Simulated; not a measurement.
## Run report: CH8GeSi, geometry relaxation (part 1 of 2)

CH8GeSi, computed with RKS B3LYP-D4/def2-SVP.

The input holds or restrains some coordinates. It belongs to a series of runs on one base structure; here: pulled along the bonds that form and break, towards end A.

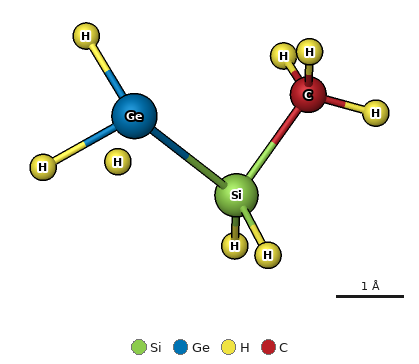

Figure 1. The structure as given in the input (ball-and-stick view, seen at a tilt). Sticks mark near contacts. Bond lengths as drawn: C–H 1.09 Å, C–Si 1.89 Å, Ge–H 1.59 Å, Ge–Si 2.70 Å and H–Si 1.47 Å.

## Input
```yaml
crystal:
  periodic: [false, false, false]
  atoms:
    - { symbol: Si, position_ang: [-0.3687, 0.4832, 0.7905] }
    - { symbol: Ge, position_ang: [1.3714, 0.7924, -1.2556] }
    - { symbol: H, position_ang: [-0.5618, 1.1642, -0.9381] }
    - { symbol: H, position_ang: [1.1859, 2.2451, -1.8715] }
    - { symbol: H, position_ang: [0.6817, 0.1569, -2.54] }
    - { symbol: H, position_ang: [-1.6908, 0.8817, 1.302] }
    - { symbol: H, position_ang: [0.6322, 1.0868, 1.6741] }
    - { symbol: C, position_ang: [-0.3142, -1.4082, 0.722] }
    - { symbol: H, position_ang: [0.6149, -1.7763, 0.2963] }
    - { symbol: H, position_ang: [-0.4231, -1.8411, 1.7117] }
    - { symbol: H, position_ang: [-1.1275, -1.7847, 0.1085] }
basis:
  gaussian: { orbitals: def2-SVP }
hamiltonian:
  xc: b3lyp
  dispersion: d4
relax:
  f_tol: 0.15
  max_steps: 25
  restrain:
    - { distance: [0, 2], at: 2.72, k: 30.0 }
    - { distance: [0, 1], at: 2.31, k: 30.0 }
    - { distance: [1, 2], at: 1.51, k: 30.0 }
output:
  orbitals: {}
```

Launched with:
```bash
dft run input.yaml --threads 2 --pin off --max-ram 3072MiB --backend cpu --events-out ev --progress --plain --runs-dir out
```

## Output
```
The last accepted step is kept in [file] (removed where the run ends without a failure and the disk answers)
Engine: dft, aarch64-unknown-linux-gnu
Functional definition: B3LYP
  parameter a0 = 0.2
  parameter ax = 0.72
  parameter ac = 0.81
  exchange = (1 - a0 - ax)*slater_x + ax*b88_x + a0*exact_x
  correlation = (1 - ac)*vwn_rpa_c + ac*lyp_c
1117 factors; integrals over basis functions are off by at most 4.1e-4 eV
mean field evaluation 1: about -65548.1629 eV, gradient 4.5e1 eV
mean field evaluation 2: about -65545.6160 eV, gradient 5.2e1 eV
mean field evaluation 4: about -65553.0860 eV, gradient 1.1e0 eV
mean field evaluation 8: about -65553.0944 eV, gradient 1.7e-2 eV
mean field -65553.09444614 eV, -2409.0317874122 hartree, gradient 6.3e-5 eV, S^2 0.000000; 0 other end points of the search recorded, 0 dependent functions left out
the calculation of the forces begins
reference -65553.09472004 eV, -2409.0317974778 hartree; 30, 30 occupied and 74, 74 virtual orbitals, 1117 factors
relax step   1: F+E_penalty+E_count = -65553.45646871 eV  Δ(F+E_penalty+E_count) = +0.000e0 eV  max|allowed force component| = 1.450e0 eV/Å  E_restraint = 16.73072590 eV  max|allowed force component, restraints' pulls added| = 2.452e1 eV/Å  Δτ_max = 0.0000 Å  (23 SCF iters, accepted)
  distance Si 0 - H 2 = 1.8679 Å
  distance Si 0 - Ge 1 = 2.7037 Å
  distance Ge 1 - H 2 = 1.9941 Å
these checks for a lower state are left out or cut short: starts, cluster_reference, orbital_swaps, neighbouring_geometries, increment
1117 factors; integrals over basis functions are off by at most 5.5e-4 eV
mean field evaluation 16: about -65552.4048 eV, gradient 1.0e1 eV
mean field -65552.77507494 eV, -2409.0200507373 hartree, gradient 1.3e-5 eV, S^2 0.000000; 0 other end points of the search recorded, 0 dependent functions left out
[... from here on the field's lines of each further geometry are left out, up to the last ...]
relax step   2: F+E_penalty+E_count = -65553.12662860 eV  Δ(F+E_penalty+E_count) = +3.298e-1 eV  max|allowed force component| = 1.958e0 eV/Å  E_restraint = 7.20716921 eV  max|allowed force component, restraints' pulls added| = 1.539e1 eV/Å  Δτ_max = 0.1949 Å  (27 SCF iters, accepted)
relax step   3: F+E_penalty+E_count = -65552.97142774 eV  Δ(F+E_penalty+E_count) = +1.552e-1 eV  max|allowed force component| = 1.910e0 eV/Å  E_restraint = 2.17754158 eV  max|allowed force component, restraints' pulls added| = 7.881e0 eV/Å  Δτ_max = 0.1948 Å  (27 SCF iters, accepted)
relax step   4: F+E_penalty+E_count = -65553.36332351 eV  Δ(F+E_penalty+E_count) = -3.919e-1 eV  max|allowed force component| = 1.914e0 eV/Å  E_restraint = 0.33703294 eV  max|allowed force component, restraints' pulls added| = 3.425e0 eV/Å  Δτ_max = 0.1946 Å  (26 SCF iters, accepted)
relax step   5: F+E_penalty+E_count = -65554.15218763 eV  Δ(F+E_penalty+E_count) = -7.889e-1 eV  max|allowed force component| = 2.097e0 eV/Å  E_restraint = 0.02729033 eV  max|allowed force component, restraints' pulls added| = 1.448e0 eV/Å  Δτ_max = 0.1947 Å  (26 SCF iters, accepted)
relax step   6: F+E_penalty+E_count = -65554.74577680 eV  Δ(F+E_penalty+E_count) = -5.936e-1 eV  max|allowed force component| = 1.313e0 eV/Å  E_restraint = 0.01376359 eV  max|allowed force component, restraints' pulls added| = 8.584e-1 eV/Å  Δτ_max = 0.1998 Å  (26 SCF iters, accepted)
relax step   7: F+E_penalty+E_count = -65555.00429634 eV  Δ(F+E_penalty+E_count) = -2.585e-1 eV  max|allowed force component| = 9.893e-1 eV/Å  E_restraint = 0.04799149 eV  max|allowed force component, restraints' pulls added| = 9.201e-1 eV/Å  Δτ_max = 0.1948 Å  (25 SCF iters, accepted)
relax step   8: F+E_penalty+E_count = -65555.03965606 eV  Δ(F+E_penalty+E_count) = -3.536e-2 eV  max|allowed force component| = 9.653e-1 eV/Å  E_restraint = 0.02006267 eV  max|allowed force component, restraints' pulls added| = 2.748e-1 eV/Å  Δτ_max = 0.2000 Å  (25 SCF iters, accepted)
relax step   9: F+E_penalty+E_count = -65555.06324501 eV  Δ(F+E_penalty+E_count) = -2.359e-2 eV  max|allowed force component| = 1.194e0 eV/Å  E_restraint = 0.01614930 eV  max|allowed force component, restraints' pulls added| = 1.220e-1 eV/Å  Δτ_max = 0.2000 Å  (25 SCF iters, accepted)
relax step  10: F+E_penalty+E_count = -65555.09942613 eV  Δ(F+E_penalty+E_count) = -3.618e-2 eV  max|allowed force component| = 1.174e0 eV/Å  E_restraint = 0.04381618 eV  max|allowed force component, restraints' pulls added| = 1.171e0 eV/Å  Δτ_max = 0.1958 Å  (25 SCF iters, accepted)
relax step  11: F+E_penalty+E_count = -65555.11011576 eV  Δ(F+E_penalty+E_count) = -1.069e-2 eV  max|allowed force component| = 8.429e-1 eV/Å  E_restraint = 0.01644972 eV  max|allowed force component, restraints' pulls added| = 3.525e-1 eV/Å  Δτ_max = 0.2000 Å  (25 SCF iters, accepted)
relax step  12: F+E_penalty+E_count = -65555.11840415 eV  Δ(F+E_penalty+E_count) = -8.288e-3 eV  max|allowed force component| = 9.817e-1 eV/Å  E_restraint = 0.01242314 eV  max|allowed force component, restraints' pulls added| = 3.033e-2 eV/Å  Δτ_max = 0.1387 Å  (22 SCF iters, accepted)
relax step  13: F+E_penalty+E_count = -65555.12581605 eV  Δ(F+E_penalty+E_count) = -7.412e-3 eV  max|allowed force component| = 1.018e0 eV/Å  E_restraint = 0.02930567 eV  max|allowed force component, restraints' pulls added| = 8.627e-1 eV/Å  Δτ_max = 0.1951 Å  (22 SCF iters, rejected (line search))
the calculation of the forces begins
reference -65554.77992148 eV, -2409.0937274886 hartree; 30, 30 occupied and 74, 74 virtual orbitals, 1117 factors
relax step  14: F+E_penalty+E_count = -65555.11929750 eV  Δ(F+E_penalty+E_count) = -8.933e-4 eV  max|allowed force component| = 9.905e-1 eV/Å  E_restraint = 0.00985319 eV  max|allowed force component, restraints' pulls added| = 1.279e-1 eV/Å  Δτ_max = 0.0957 Å  (22 SCF iters, accepted)
  distance Si 0 - H 2 = 2.7425 Å
  distance Si 0 - Ge 1 = 2.3186 Å
  distance Ge 1 - H 2 = 1.5188 Å
```

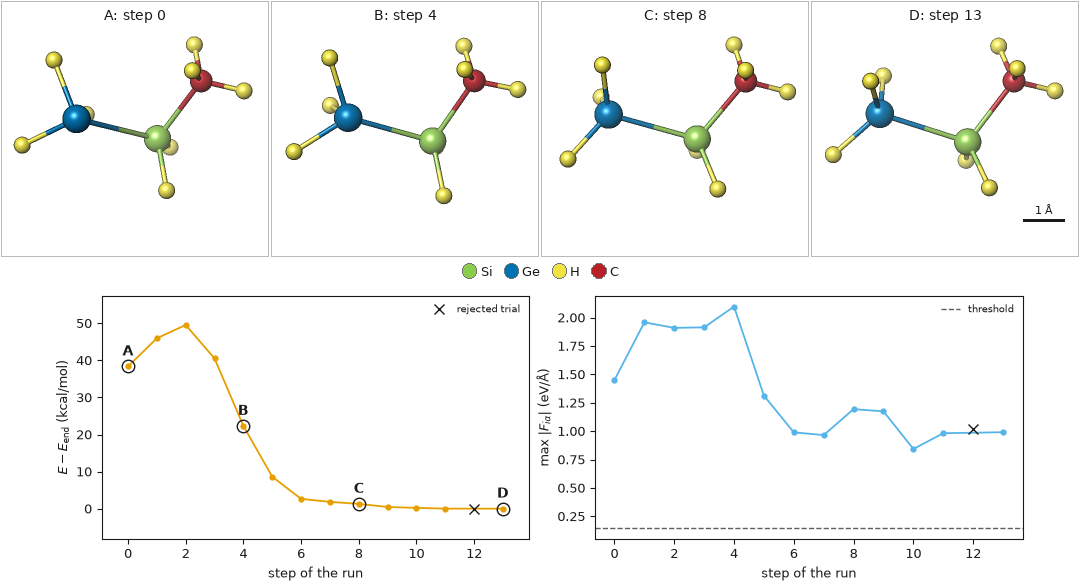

Figure 2. Frames of the restrained relaxation (ball-and-stick view, seen at a tilt) above the curves, on which the letters mark them (the first geometry is step 0 here and step 1 in the log).

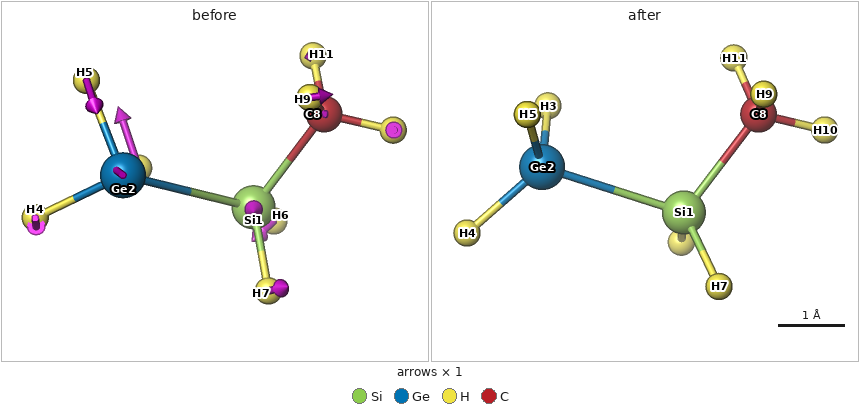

Figure 3. Before (left) and after (right) the restrained relaxation, at one scale (ball-and-stick view, seen at a tilt). The pink arrows give the displacements, at true length. Over 13 geometry steps the energy falls by 38.3 kcal/mol. The largest force component goes from 1.4 to 0.99 eV/Å. The line search rejected the trial step at point 12 (counted from 0) and went back. The atom that moves furthest after the best rigid fit is H3 (1.01 Å). Largest moves by element: H 1.01 Å, Ge 0.93 Å, Si 0.41 Å, C 0.09 Å. Distances before and after: Ge2–H3 1.994 → 1.519 Å, Si1–Ge2 2.704 → 2.319 Å, Ge2–H4 1.589 → 1.542 Å, Si1–H6 1.473 → 1.497 Å. New bonds form: Ge2–H3 (1.99 → 1.52 Å). Among the angles that change: Ge2–Si1–H6 144.1° → 104.6°, Ge2–Si1–H7 88.3° → 117.0°, H4–Ge2–H5 90.1° → 110.1°. (Atoms are counted from 1 in the order of the input.)

```
1117 factors; integrals over basis functions are off by at most 7.0e-4 eV
mean field -65554.77964882 eV, -2409.0937174687 hartree, gradient 3.2e-5 eV, S^2 0.000000; 1 other end points of the search recorded, 0 dependent functions left out
the calculation of the forces begins
reference -65554.77992148 eV, -2409.0937274886 hartree; 30, 30 occupied and 74, 74 virtual orbitals, 1117 factors
Total energy: -65555.11957015 eV, -2409.1062093470 hartree
Atom 0 at     0.070998     0.399765     0.810245 Å, force     0.235124    -0.174080     0.990543 eV/Å
Atom 1 at     0.498218     1.082465    -1.364024 Å, force     0.340323     0.189781    -0.291800 eV/Å
Atom 2 at    -0.945328     0.762334    -1.711025 Å, force    -0.511023     0.007999    -0.754186 eV/Å
Atom 3 at     0.780509     2.576522    -1.619258 Å, force    -0.004171    -0.053328     0.023824 eV/Å
Atom 4 at     1.459739     0.210966    -2.200864 Å, force    -0.053586     0.033214     0.041834 eV/Å
Atom 5 at    -1.098668     1.227619     1.243211 Å, force     0.017523    -0.010883    -0.002065 eV/Å
Atom 6 at     1.164607     0.601629     1.812111 Å, force    -0.019248    -0.007501    -0.005691 eV/Å
Atom 7 at    -0.409804    -1.431065     0.763124 Å, force     0.001218    -0.000816    -0.033015 eV/Å
Atom 8 at     0.461152    -2.053414     0.499678 Å, force    -0.020215     0.008577     0.015433 eV/Å
Atom 9 at    -0.780825    -1.757468     1.747762 Å, force     0.006810    -0.009051    -0.001330 eV/Å
Atom 10 at    -1.200598    -1.619352     0.018941 Å, force     0.007245     0.016088     0.016453 eV/Å
Dipole moment:     0.018366    -0.134737     0.019583 e Å
```

## Trajectory as extended XYZ (Å, eV, eV/Å), 10 of the 14 frames kept, from step=1 to step=14
```
11
Properties=species:S:1:pos:R:3:forces:R:3 step=1 energy=-65553.45647
Si   -0.3687    0.4832    0.7905    0.0876  -0.4133  -1.3692
Ge    1.3714    0.7924   -1.2556   -0.4956   0.3491  -0.4804
H    -0.5618    1.1642   -0.9381    0.5671  -0.5599   1.4500
H     1.1859    2.2451   -1.8715    0.1278   0.1210   0.2003
H     0.6817    0.1569   -2.5400   -0.0146  -0.2416   0.0927
H    -1.6908    0.8817    1.3020   -0.4147   0.2699  -0.1215
H     0.6322    1.0868    1.6741    0.2087   0.2678   0.2004
C    -0.3142   -1.4082    0.7220    0.0532   0.5302  -0.0981
H     0.6149   -1.7763    0.2963    0.4208  -0.0879  -0.1511
H    -0.4231   -1.8411    1.7117   -0.1031  -0.1112   0.5905
H    -1.1275   -1.7847    0.1085   -0.4374  -0.1241  -0.3139
```

Cost: the B3LYP-D4/def2-SVP relaxation behind this (11 atoms in its input) took 64 s on 2 threads of Arm Neoverse N1, with a peak memory of 0.24 GiB. The host was shared with other jobs. The program was a development build.
